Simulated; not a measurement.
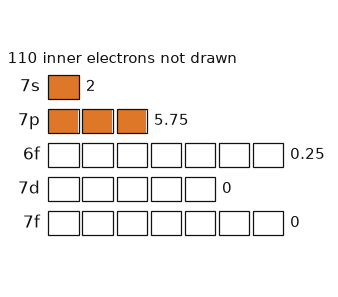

*The outer shells as the input fills them: a box for each of the 2l + 1 orbitals, shaded by the share of the shell that is filled, with the electron count at the right.*

Run report: Og, atomic calculation

System: Og, configuration [Rn] 5f14 6d10 7s2 7p5.75 6f0.25 7d0 7f0.
Method: scalar-relativistic Kohn-Sham, PBE, spin-unpolarised, spherical densities, point nucleus (a radial solver).

## Input
```
Z 118
configuration [Rn] 5f14 6d10 7s2 7p5.75 6f0.25 7d0 7f0
relativity scalar-relativistic
functional pbe,pbe
spin unpolarised
nucleus point
c 137.035999084
```

Energies in input and log are in hartree, lengths in bohr.

## The program's output
```
1s      1   2.0000       -8307.81759159
2s      1   2.0000       -1742.74985537
2p      1   6.0000       -1231.89869903
3s      1   2.0000        -473.02069766
3p      1   6.0000        -338.24510944
3d      1  10.0000        -269.65953291
4s      1   2.0000        -139.38231461
4p      1   6.0000         -96.09232463
4d      1  10.0000         -70.07365815
4f      1  14.0000         -47.03549189
5s      1   2.0000         -38.67874088
5p      1   6.0000         -24.12981055
5d      1  10.0000         -14.44593799
5f      1  14.0000          -5.74617135
6s      1   2.0000          -8.39027357
6p      1   6.0000          -4.17419115
6d      1  10.0000          -1.38913866
7s      1   2.0000          -1.11855553
7p      1   5.7500          -0.32001391
6f      1   0.2500          -0.00645152
7d      1   0.0000          -0.11843581
7f      1   0.0000          -0.02273988
Etot -54492.95435674056
Ekin 79189.8063049493
Encl -151762.5771207792
Eh 18841.29415975093
Exc -761.4777006616051
err 0.00015399414171830893
it 170
```

## Outcome

```
                   quantity                      value
                    outcome              not converged
               total energy        −54492.9544 hartree
             kinetic energy         79189.8063 hartree
    electron–nucleus energy       −151762.5771 hartree
             Hartree energy         18841.2942 hartree
exchange–correlation energy        −761.477701 hartree
             SCF iterations                        170
                   hardware  1 CPU thread, shared host
                  wall time                      2.3 s
```

## Diagnosis

The run did not meet its convergence test in 170 iterations, so its last values are not results.
